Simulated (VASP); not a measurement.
# Bands of arsenene along high-symmetry lines

Arsenene, a = 3.573 Å in the plane. These bands were calculated in VASP with the PBE functional and spin–orbit coupling (a plane-wave cutoff of 350 eV and 12 × 12 × 1 k-points). Dots are the computed points. Zero is the top of the valence band.

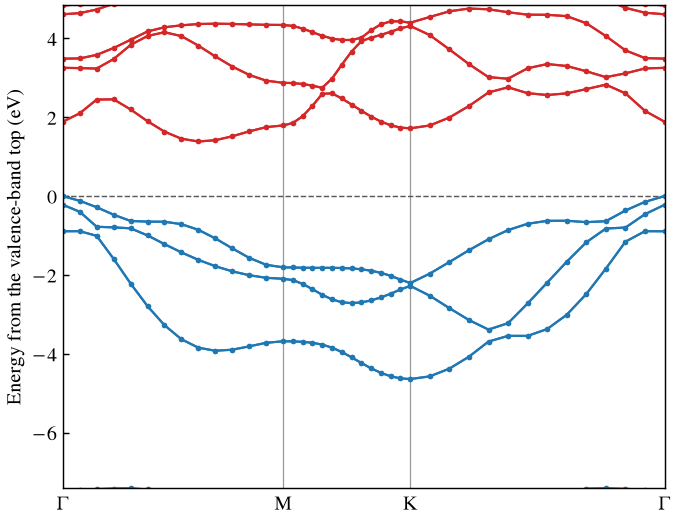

**Where on the path does the valence band peak?** At Γ.

**Where is the bottom of the conduction band?** Between M and Γ (about 38 % of the way from M).

**Is the gap on this path direct, and how large is it?** Indirect, 1.39 eV; the smallest vertical gap is 1.89 eV.

PBE as a rule gives too small a gap, so the measured one is probably larger.

The run (VASP, SCF and bands, PBE+D3(BJ), spin-orbit, As, 2 atoms, k-mesh 12×12×1, cutoff 350 eV) took 39 s on 4 MPI ranks of Intel Xeon 6975P-C (Granite Rapids), shared host.
